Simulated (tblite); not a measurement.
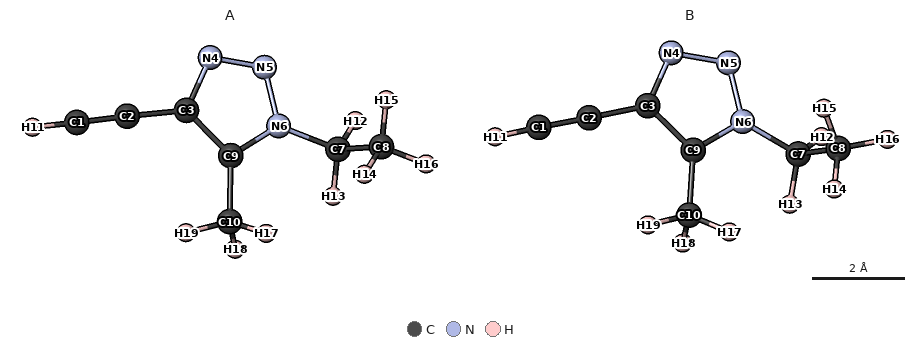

Two geometries of C7H9N3, drawn at one scale. One is the start of a relaxation, the other its converged end. The picture is a ball-and-stick view, seen at a tilt.

All numbers below come from GFN2-xTB geometry optimisation, gas phase in tblite. 

Which one is relaxed?

Structure A is the relaxed one. The largest move after the best rigid fit is that of H15, 0.59 Å. By element the largest moves are H 0.59 Å, N 0.15 Å, C 0.14 Å. Some distances before and after: N4–N5 1.348 → 1.273 Å, C8–H16 1.136 → 1.086 Å, C10–H18 1.124 → 1.091 Å, C2–C3 1.432 → 1.406 Å. Bond angles that change, for instance: N5–N6–C7 129.7° → 121.1°, C7–N6–C9 121.5° → 128.8°, N6–C7–H12 112.9° → 106.8°. Among other motions, torsion angles change about C7–C8 by about 40°. After 87 geometry steps the energy has fallen by 14.0 kcal/mol.

Cost: the GFN2-xTB geometry optimisation behind this (19 atoms in its input) took 0.49 s of wall time on one thread of Intel Xeon 6975P-C, with a peak memory of 0.18 GiB. The host was shared, so the time is rough.
